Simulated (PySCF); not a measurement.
```xyz
14

C     2.3799    0.4492   -0.5405
N     1.1533    0.4353   -0.1801
C     0.6885    0.2928    1.0528
C    -0.6436   -0.0728    1.3191
C    -1.5962   -0.3646    0.3991
C    -1.3809   -0.3440   -1.0699
F    -2.5675   -0.5329   -1.7380
H     2.6077    0.7398   -1.5528
H     3.2060    0.1430    0.1004
H     1.3310    0.5262    1.9029
H    -0.9158   -0.1236    2.3643
H    -2.5957   -0.6191    0.7166
H    -0.7028   -1.1447   -1.3934
H    -0.9646    0.6149   -1.4025
```

Geometry: GFN2-xTB.

Computed with PySCF 2.14.0, density-fitted response routines, UKS B3LYP, pcH-1 on C F H N, non-relativistic, mean-field spin-orbit, GIAO.

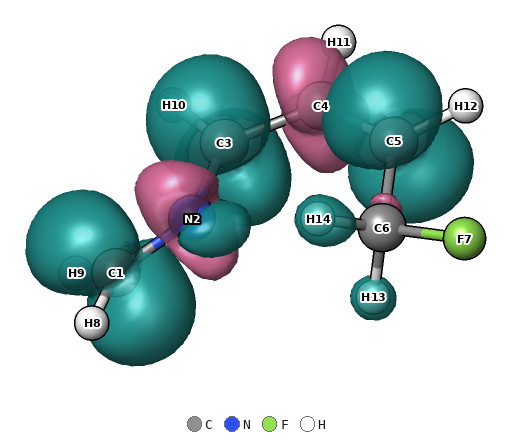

C5H7FN (SMILES C=N[CH]/C=C\CF) (doublet). Isosurfaces of the spin density at +0.02 (teal) and −0.02 e/Å³ (pink), seen at an oblique angle.

Describe the spin distribution.

The unpaired spin (1 electron) lies mostly on C3 (about 0.3), C1 (about 0.3) and C5 (about 0.3), in electrons by Hirshfeld's partition.

The PySCF run behind this (14 atoms in its input) took 49 s (wall time) on one thread of Arm Neoverse V1, with a peak memory of 0.97 GiB. The host was shared with other jobs.
